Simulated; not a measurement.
# Where F sits on W(110)

F atoms on one face of a W(110) slab of four planes, one for every nine atoms of the outermost plane. The atoms were relaxed with PBE. Deeper planes are drawn paler.

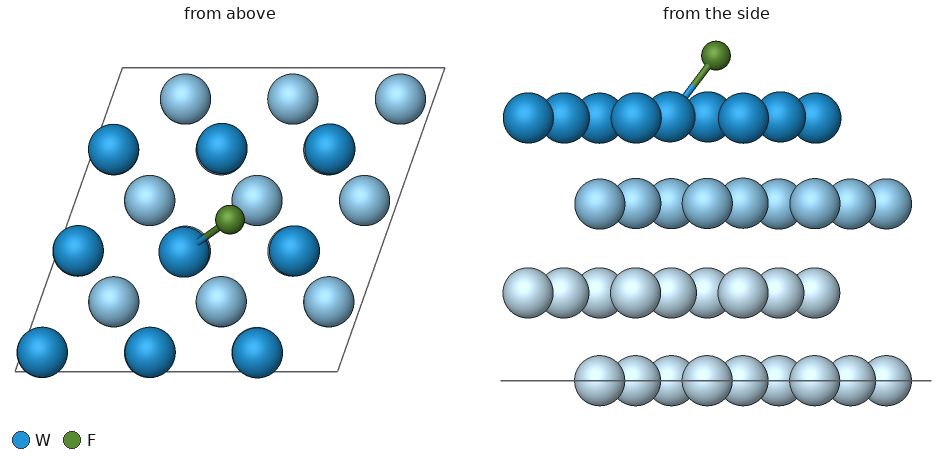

Each F sits on top of one atom, 1.58 Å above the outermost plane of W, with F–W distances of 2.12 Å. Whether another site would be lower in energy isn't told by this run.

Measured cost: 22 min on 4 threads of Arm Neoverse V1, shared host (relaxation of atoms, PBE, W36F, 37 atoms, k-mesh 4×4×1, cutoff 420 eV).
